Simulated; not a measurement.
## Tc of Cs (Im-3m) from its phonons

Aim: the phonon-mediated transition temperature of Cs (Im-3m) at ambient pressure, over a range of μ*. The cell shown first is a relaxed one, from steps not shown here.

Calculated with an electronic-structure code; DFT PBE, scalar-relativistic, plane waves, PAW.

### 1. The cell after earlier relaxation steps

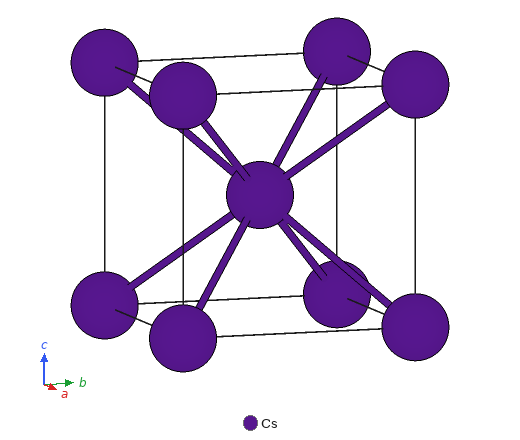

The starting structure, seen slightly off an axis (caesium purple). This picture shows the conventional cell, with its axes. Some periodic images of atoms are drawn too.

### 2. Electron–phonon run: q 2×2×2, k 6×6×6, scattering 8×8×8

The run that gives the couplings also evaluates McMillan's and Allen and Dynes's formulas and, where asked, the Eliashberg equations, over a range of μ*.

Contents of input.yaml:

```yaml
crystal:
  lattice:
    - [-3.0796683681, 3.0796683681, 3.0796683681]
    - [3.0796683681, -3.0796683681, 3.0796683681]
    - [3.0796683681, 3.0796683681, -3.0796683681]
  atoms:
    - { symbol: Cs, position: [0.0, 0.0, 0.0] }
kpoints:
  mp_grid: { grid: [6, 6, 6] }
hamiltonian:
  xc: pbe
scf:
  occupations: { method: methfessel_paxton, width: 0.2 }
output:
  eigenvalues: true
phonons:
  method: dfpt
  qmesh: [2, 2, 2]
  temperatures: { t_max: 1000, t_step: 50 }
  qpath:
    path:
      - [[0.0, 0.0, 0.0], [0.5, -0.5, 0.5], [0.0, 0.0, 0.5], [0.0, 0.0, 0.0], [0.25, 0.25, 0.25], [0.5, -0.5, 0.5]]
      - [[0.25, 0.25, 0.25], [0.0, 0.0, 0.5]]
    npoints: 10
  electrical_resistivity:
    mesh: [8, 8, 8]
    temperatures: [20.0, 50.0, 80.0, 100.0, 150.0, 200.0, 273.0, 300.0, 400.0, 500.0, 600.0, 800.0]
  superconductivity: { mesh: [8, 8, 8] }
```

Run with:

```
$ dft run input.yaml --threads 4 --pin off --max-ram 10240MiB --backend cpu --events-out ev --progress --plain --runs-dir out
```

Numbers of over 12 decimals in the logs are rounded to 6 here.

Output:

```text
Engine: dft, aarch64-unknown-linux-gnu
Pseudopotentials: kind: paw
Pseudopotential: Cs, paw, valence charge 9, recommended cutoff 420 eV (normal), Cs.paw
Functional definition: PBE
  parameter kappa = 0.804
  parameter beta = 0.066725
  exchange = pbe_x(kappa = kappa, mu = beta*pi^2/3)
  correlation = pbe_c(beta = beta)
Crystal: 1 atoms, lattice volume = 116.835 Å³
Basis set: ecut = 420 eV, 2243 PW (Γ), exchange–correlation on 72×72×72 points (8 copies of the dense FFT grid, shifted against one another)
Bands: 9, of which v1, the nominal top of the filled ones, is band 5 counted from 1 (4 counted from 0)
Symmetry: 48 space group operations
k-points: 16 of 216
Non-local potential: Cs, projectors of the file, l = 0: 3, l = 1: 2, l = 2: 2, l = 3: 2
PAW form: soft (Blöchl's): semilocal exchange-correlation on the pseudo side does not see the compensation charge
PAW one-centre angular grid: Cs, 194 points (default); XC on 64 Gauss nodes
Initial density: superposition of atomic densities (neutral atoms: chi_scale 0, normalization atom), corrected by the library's trained network
Initial wavefunctions: pseudopotential atomic-orbital guess
Functional: x = pbe(κ = 0.804, μ = 0.219515), c = pbe(β = 0.066725)
SCF iter   1: F=—  HF=-5670.755662 eV  |F-HF|=—  |Δ(HF+E_count)|=         —  Δρ=2.58e-4  dr2=5.84e-5  ethr=1.77e-3  ⟨swp⟩=5.7  Hψ=1125  notcnv=0
preconditioner: auto → Kerker (q_TF=auto, 1.780 Å⁻¹)  [metal: Δε(μ)=0.136 eV  Ē_g=2.730 eV  σ=0.200 eV  W_gap=0.50  n_scr=12 (ndim 8)  ℏωp=3.4 eV  f_vac=0.000  D(μ)=2.16/eV (n_scr^D=12)]
SCF iter   2: F=—  HF=-5670.755955 eV  |F-HF|=—  |Δ(HF+E_count)|=   2.93e-4  S|Δr|=    0.00e0  Δρ=1.58e-4  dr2=4.22e-5  ethr=6.49e-7  ⟨swp⟩=3.1  Hψ=381  notcnv=0
SCF iter   3: F=—  HF=-5670.755991 eV  |F-HF|=—  |Δ(HF+E_count)|=   3.55e-5  S|Δr|=    0.00e0  Δρ=4.40e-5  dr2=4.66e-6  ethr=4.69e-7  ⟨swp⟩=2.6  Hψ=220  notcnv=0
SCF iter   4: F=—  HF=-5670.755992 eV  |F-HF|=—  |Δ(HF+E_count)|=   8.17e-7  S|Δr|=    0.00e0  Δρ=1.46e-5  dr2=8.43e-7  ethr=5.17e-8  ⟨swp⟩=1.5  Hψ=152  notcnv=0
SCF iter   5: F=—  HF=-5670.755992 eV  |F-HF|=—  |Δ(HF+E_count)|=   1.34e-7  S|Δr|=    0.00e0  Δρ=7.10e-6  dr2=7.78e-8  ethr=9.37e-9  ⟨swp⟩=2.6  Hψ=201  notcnv=0
SCF iter   6: F=—  HF=-5670.755992 eV  |F-HF|=—  |Δ(HF+E_count)|=   6.39e-8  S|Δr|=    0.00e0  Δρ=1.85e-6  dr2=2.15e-9  ethr=8.65e-10  ⟨swp⟩=2.4  Hψ=216  notcnv=0
SCF iter   7: F=—  HF=-5670.755992 eV  |F-HF|=—  |Δ(HF+E_count)|=   3.06e-9  S|Δr|=    0.00e0  Δρ=1.26e-7  dr2=3.01e-11  ethr=2.39e-11  ⟨swp⟩=2.2  Hψ=207  notcnv=0
SCF iter   8: F=-5670.755992 eV  HF=-5670.755992 eV  |F-HF|=1.82e-12  |Δ(HF+E_count)|=  4.09e-11  S|Δr|=    0.00e0  Δρ=3.19e-8  dr2=2.15e-12  ethr=1.00e-12  ⟨swp⟩=5.5  Hψ=524  notcnv=0
SCF 1 converged in 8 iterations: F = -5670.755992 eV  dr2 = 2.15e-12
  greatest PAW one-centre occupation: 0.930 electrons in one spin orbital (limit 2), on the Cs atom at site 0 (counted from 0), in its partial waves of l = 0
NSCF: frozen V_eff on 16 k-points
NSCF: frozen V_eff on 30 k-points
DFPT response loops at q = (0, 0, 0) (fractional): preconditioner auto → Kerker (q_TF=auto, 1.780 Å⁻¹) (partly filled bands, converged f_vac=0.000); β = 1.00, the filter's whole step (`scf.mixing.beta` (0.50) is not read by the response loops under this deck's `scf.mixing.preconditioner`; to damp them name `kerker` or `kerker_dos`, under which they read `scf.mixing.beta`, and type it under 1.00, their step now; both keys bind the ground state too); Broyden in place of MSR1
NSCF: frozen V_eff on 136 k-points
DFPT response loops at q = (0, 0, -0.5) (fractional): mixed as the last ones told, above
NSCF: frozen V_eff on 60 k-points
DFPT response loops at q = (-0.5, -0.5, -0.5) (fractional): mixed as the last ones told, above
SCF iter   1: F=—  HF=-5670.755662 eV  |F-HF|=—  |Δ(HF+E_count)|=         —  Δρ=2.58e-4  dr2=5.84e-5  ethr=1.77e-3  ⟨swp⟩=5.7  Hψ=1125  notcnv=0
SCF iter   2: F=—  HF=-5670.755955 eV  |F-HF|=—  |Δ(HF+E_count)|=   2.93e-4  S|Δr|=    0.00e0  Δρ=1.58e-4  dr2=4.22e-5  ethr=6.49e-7  ⟨swp⟩=3.1  Hψ=381  notcnv=0
SCF iter   3: F=—  HF=-5670.755991 eV  |F-HF|=—  |Δ(HF+E_count)|=   3.55e-5  S|Δr|=    0.00e0  Δρ=4.40e-5  dr2=4.66e-6  ethr=4.69e-7  ⟨swp⟩=2.6  Hψ=220  notcnv=0
SCF iter   4: F=—  HF=-5670.755992 eV  |F-HF|=—  |Δ(HF+E_count)|=   8.17e-7  S|Δr|=    0.00e0  Δρ=1.46e-5  dr2=8.43e-7  ethr=5.17e-8  ⟨swp⟩=1.5  Hψ=152  notcnv=0
SCF iter   5: F=—  HF=-5670.755992 eV  |F-HF|=—  |Δ(HF+E_count)|=   1.34e-7  S|Δr|=    0.00e0  Δρ=7.10e-6  dr2=7.78e-8  ethr=9.37e-9  ⟨swp⟩=2.6  Hψ=201  notcnv=0
SCF iter   6: F=—  HF=-5670.755992 eV  |F-HF|=—  |Δ(HF+E_count)|=   6.39e-8  S|Δr|=    0.00e0  Δρ=1.85e-6  dr2=2.15e-9  ethr=8.65e-10  ⟨swp⟩=2.4  Hψ=216  notcnv=0
SCF iter   7: F=—  HF=-5670.755992 eV  |F-HF|=—  |Δ(HF+E_count)|=   3.06e-9  S|Δr|=    0.00e0  Δρ=1.26e-7  dr2=3.01e-11  ethr=2.39e-11  ⟨swp⟩=2.2  Hψ=207  notcnv=0
SCF iter   8: F=-5670.755992 eV  HF=-5670.755992 eV  |F-HF|=2.73e-12  |Δ(HF+E_count)|=  4.18e-11  S|Δr|=    0.00e0  Δρ=3.17e-8  dr2=2.16e-12  ethr=1.00e-12  ⟨swp⟩=3.0  Hψ=313  notcnv=0
SCF 2 converged in 8 iterations: F = -5670.755992 eV  dr2 = 2.16e-12
NSCF: frozen V_eff on 29 k-points
SCF converged after 8 iterations
Stability not checked: this state was not tested for a lower state beside it, because cold or Methfessel-Paxton smearing, or corrected tetrahedra, fill the levels in a way that the test cannot read (fill_not_monotonic; see scf.lower_state_search)
Free energy (F): -5670.755992 eV
Harris-Foulkes:  -5670.755992 eV  (|F-HF|=1.82e-12)
Internal energy: -5670.745679 eV  (E = F + TS)
E sigma→0 (E₀):  -5670.753414 eV
Entropy (-TS):   -0.010313 eV (-10.313 meV/atom)
Fermi energy:    2.166596 eV
--- Per-component energies (eV) ---
  E_band       = -92.802414
  E_kinetic    = 140.727720
  E_local      = -396.591358  (includes V_loc(G=0)·N_el)
  E_nonlocal   = 30.213878
  E_hartree    = 139.086329
  E_xc         = -172.851015
  E_vxc        = -124.507110  (∫ρ·V_xc dr)
  E_paw        = -5066.757005  (= ΣΔE_a)
  E_vpaw       = -20.818188  (= ΣTr[D̂ρ^β])
  E_aug_tail   = -0.000001  (compensation charges beyond the density's cutoff)
  E_ewald      = -344.574227
  E_smearing   = -0.010313  (= −TS)
  E_closure    = 0.000000  (closes the sum)
  Σ components = -5670.755992   (vs F -5670.755992, Δ=0.00e0)
--- Band table (eV; the first three rows and the last of 16) ---
  k-point 0: bands = ["-21.6998", "-8.4474", "-8.4474", "-8.4474", "0.5001", "4.6435", "4.6435", "4.6435", "5.4917"]
  k-point 1: bands = ["-21.6983", "-8.4809", "-8.4584", "-8.4474", "0.7959", "4.2887", "4.3613", "4.9398", "5.2657"]
[...]
mean free path at 20 K (of a tensor a third of its trace): 189 nm by what each carries, 149 by the Fermi surface alone
  Hall coefficient in a weak field at 20 K (a third of the trace): -6.054e-10 m³/C (as a tensor it moves by 3.1 % between the two finest meshes); by each state's relaxation time: -6.479e-10 m³/C; by a constant relaxation time: -5.795e-10 m³/C
  mean free path at 50 K (of a tensor a third of its trace): 61.7 nm by what each carries, 52.1 by the Fermi surface alone
  Hall coefficient in a weak field at 50 K (a third of the trace): -5.964e-10 m³/C (as a tensor it moves by 17.6 % between the two finest meshes); by each state's relaxation time: -6.205e-10 m³/C; by a constant relaxation time: -5.770e-10 m³/C
  mean free path at 80 K (of a tensor a third of its trace): 37.5 nm by what each carries, 31.9 by the Fermi surface alone
  Hall coefficient in a weak field at 80 K (a third of the trace): -5.986e-10 m³/C (as a tensor it moves by 25.3 % between the two finest meshes); by each state's relaxation time: -6.209e-10 m³/C; by a constant relaxation time: -5.758e-10 m³/C
  mean free path at 100 K (of a tensor a third of its trace): 29.8 nm by what each carries, 25.3 by the Fermi surface alone
  Hall coefficient in a weak field at 100 K (a third of the trace): -6.013e-10 m³/C (as a tensor it moves by 21.3 % between the two finest meshes); by each state's relaxation time: -6.233e-10 m³/C; by a constant relaxation time: -5.752e-10 m³/C
  mean free path at 150 K (of a tensor a third of its trace): 19.6 nm by what each carries, 16.6 by the Fermi surface alone
  Hall coefficient in a weak field at 150 K (a third of the trace): -6.081e-10 m³/C (as a tensor it moves by 15.9 % between the two finest meshes); by each state's relaxation time: -6.297e-10 m³/C; by a constant relaxation time: -5.738e-10 m³/C
  mean free path at 200 K (of a tensor a third of its trace): 14.7 nm by what each carries, 12.3 by the Fermi surface alone
  Hall coefficient in a weak field at 200 K (a third of the trace): -6.127e-10 m³/C (as a tensor it moves by 12.6 % between the two finest meshes); by each state's relaxation time: -6.348e-10 m³/C; by a constant relaxation time: -5.722e-10 m³/C
  mean free path at 273 K (of a tensor a third of its trace): 10.7 nm by what each carries, 9.02 by the Fermi surface alone
  Hall coefficient in a weak field at 273 K (a third of the trace): -6.148e-10 m³/C (as a tensor it moves by 8.5 % between the two finest meshes); by each state's relaxation time: -6.368e-10 m³/C; by a constant relaxation time: -5.696e-10 m³/C
  mean free path at 300 K (of a tensor a third of its trace): 9.81 nm by what each carries, 8.20 by the Fermi surface alone
  Hall coefficient in a weak field at 300 K (a third of the trace): -6.175e-10 m³/C (as a tensor it moves by 8.0 % between the two finest meshes); by each state's relaxation time: -6.400e-10 m³/C; by a constant relaxation time: -5.686e-10 m³/C
  mean free path at 400 K (of a tensor a third of its trace): 7.42 nm by what each carries, 6.20 by the Fermi surface alone
  Hall coefficient in a weak field at 400 K (a third of the trace): -6.181e-10 m³/C (as a tensor it moves by 7.2 % between the two finest meshes); by each state's relaxation time: -6.407e-10 m³/C; by a constant relaxation time: -5.648e-10 m³/C
  mean free path at 500 K (of a tensor a third of its trace): 5.99 nm by what each carries, 4.98 by the Fermi surface alone
  Hall coefficient in a weak field at 500 K (a third of the trace): -6.208e-10 m³/C (as a tensor it moves by 4.5 % between the two finest meshes); by each state's relaxation time: -6.438e-10 m³/C; by a constant relaxation time: -5.611e-10 m³/C
  mean free path at 600 K (of a tensor a third of its trace): 5.05 nm by what each carries, 4.18 by the Fermi surface alone
  Hall coefficient in a weak field at 600 K (a third of the trace): -6.221e-10 m³/C (as a tensor it moves by 6.7 % between the two finest meshes); by each state's relaxation time: -6.456e-10 m³/C; by a constant relaxation time: -5.574e-10 m³/C
  mean free path at 800 K (of a tensor a third of its trace): 3.85 nm by what each carries, 3.16 by the Fermi surface alone
  Hall coefficient in a weak field at 800 K (a third of the trace): -6.241e-10 m³/C (as a tensor it moves by 7.3 % between the two finest meshes); by each state's relaxation time: -6.486e-10 m³/C; by a constant relaxation time: -5.504e-10 m³/C
  the resistivity times a path that all electrons share, by the Fermi surface of the deck's mesh alone (a third of the trace): 3.030e-15 Ω·m²
  not converged in the mesh (λ; λ_tr; the resistivity at 20 K by 70.87 %; the resistivity at 50 K by 50.72 %; the resistivity at 80 K by 48.00 %; the resistivity at 100 K by 53.47 %; the resistivity at 150 K by 47.69 %; the resistivity at 200 K by 45.48 %; the resistivity at 273 K by 42.46 %; the resistivity at 300 K by 41.62 %; the resistivity at 400 K by 41.51 %; the resistivity at 500 K by 38.48 %; the resistivity [...]
  vibrations of 8 cells: unjudged by the run; compare a larger repeat
  the changes of the potential over all sites missed a rigid shift's by 0.00 % (the site terms' by 0.55 %)
  between the force constants' wavevectors the phonons are obtained by Fourier interpolation alone: along a vector of fewer than three repeats the shortest translation of the supercell is 10.668 Å, and under 13.335 Å the phonon self-energy is left out by default: enlarge phonons.supercell (under dfpt, phonons.qmesh)
--- Superconductivity: potentials and phonons of a 2×2×2 supercell ---
           mesh         λ    ħω_log (meV)  μ* declared at (meV)
          8×8×8    0.2640           1.452                2.267
          4×4×4    0.8144           0.962                1.825
  λ by the species' shares of the modes' patterns: Cs 0.2640
  with the Fermi level up to 4.4 meV (the hardest mode) off, states and modes as they are: density of states 0.6478 to 0.6531 /eV of one spin and cell, λ 0.2627 to 0.2653
  transition temperature on the deck's mesh (K), isotropic and anisotropic, restricted to the Fermi surface (FSR) and over the full bandwidth (FBW), and the last with the density of states resolved in a narrower window:
        μ*   McMillan   Allen–Dynes      iso. FSR      iso. FBW    aniso. FSR    aniso. FBW  narrow window
      0.08      0.006         0.006    none_found    none_found    none_found    none_found     none_found
      0.10      0.002         0.002    none_found    none_found    none_found    none_found     none_found
      0.12      0.000         0.000    none_found    none_found    none_found    none_found     none_found
      0.13      0.000         0.000    none_found    none_found    none_found    none_found     none_found
      0.14      0.000         0.000    none_found    none_found    none_found    none_found     none_found
      0.16      0.000         0.000    none_found    none_found    none_found    none_found     none_found
      0.20      0.000         0.000    none_found    none_found    none_found    none_found     none_found
  none_found: no transition down to 0.1 K
  isotope coefficients −∂ln Tc/∂ln M under μ* = 0.13, the force constants as they are, of the isotropic transitions restricted to the Fermi surface and over the full bandwidth: Cs - and -
  not converged in the mesh (λ, the transition temperature): between neighbouring meshes, the two finest first, λ moves by 208.46 % and the anisotropic transition temperature over the full bandwidth at μ* = 0.13 by (not known); converged means that the two finest part by at most 2.00 % and 5.00 %
  vibrations of 8 cells: unjudged by the run; compare a larger repeat
  the changes of the potential over all sites missed a rigid shift's by 0.00 % (the site terms' by 0.55 %)
  between the force constants' wavevectors the phonons are obtained by Fourier interpolation alone: along a vector of fewer than three repeats the shortest translation of the supercell is 10.668 Å, and under 13.335 Å the phonon self-energy is left out by default: enlarge phonons.supercell (under dfpt, phonons.qmesh)
```

Run time: 18 s. Hardware: 4 threads of Arm Neoverse V1, shared host; peak memory 0.74 GiB.

This step gave:

```
volume per atom                                                                : 116.8 Å³
metallic on mesh                                                               : yes
gap on the k-mesh                                                              : 0 eV
zero point energy                                                              : 0.004108 eV/cell
share of imaginary modes in the plain interpolation between solved wavevectors : 0
highest frequency, solved or plainly interpolated                              : 35.15 cm⁻¹
Debye temperature (second moment)                                              : 44 K
resistivity at 300 K                                                           : 36.92 μΩ cm
coupling constant λ                                                            : 0.264
density of states at the Fermi level                                           : 0.6505 states/eV a spin and cell
log mean phonon energy ħω_log                                                  : 1.452 meV
transport coupling constant λ_tr                                               : 0.3088, 0.3088, 0.3088 (xx, yy, zz)
Drude plasma energy                                                            : 3.051, 3.051, 3.051 eV (xx, yy, zz)
resistivity times mean free path                                               : 30.3, 30.3, 30.3 × 10⁻¹⁶ Ω m² (xx, yy, zz)
second-moment phonon energy ħω₂                                                : 2.267 meV
coupling λ by branch                                                           : 0.151, 0.0387, 0.0745 (branches by rank of frequency)
```

An empty cell: under 1 mK by a formula, or no transition down to the floor of the Eliashberg search. Transition temperatures:

```csv
μ*,McMillan Tc (K),Allen–Dynes Tc (K)
0.08,0.00642,0.00648
0.1,0.00191,0.00193
0.12,-,-
0.13,-,-
0.14,-,-
0.16,-,-
0.2,-,-
```

[end of part 1 of 2]

[Logs are printed without paths, hosts, clocks, repeated set-up lines and the standing remarks that a program may print on its own settings, such as how far it seeks lower states.]

[Hosts, paths, dates, database ids (printed as entryN), source tags and the programs' standing remarks are cut or masked in the printed files.]
